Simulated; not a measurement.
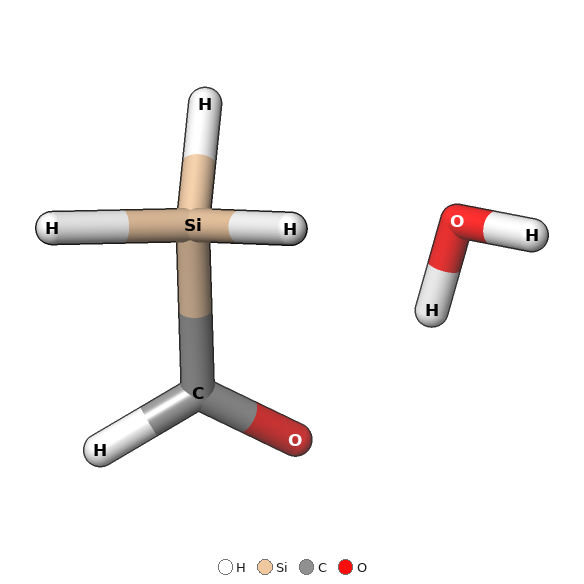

Computed geometry: PBE0-D4/def2-TZVP optimisation. Properties computed with RKS PBE-D4/def2-TZVPP.

Question: What is the dispersion correction?

Answer: −15.7 kJ/mol.

Timing: the PBE-D4/def2-TZVPP run behind this (10 atoms in its input) took 1.2 s on 4 threads of Arm Neoverse V2. The host was shared, and the program was a development build.
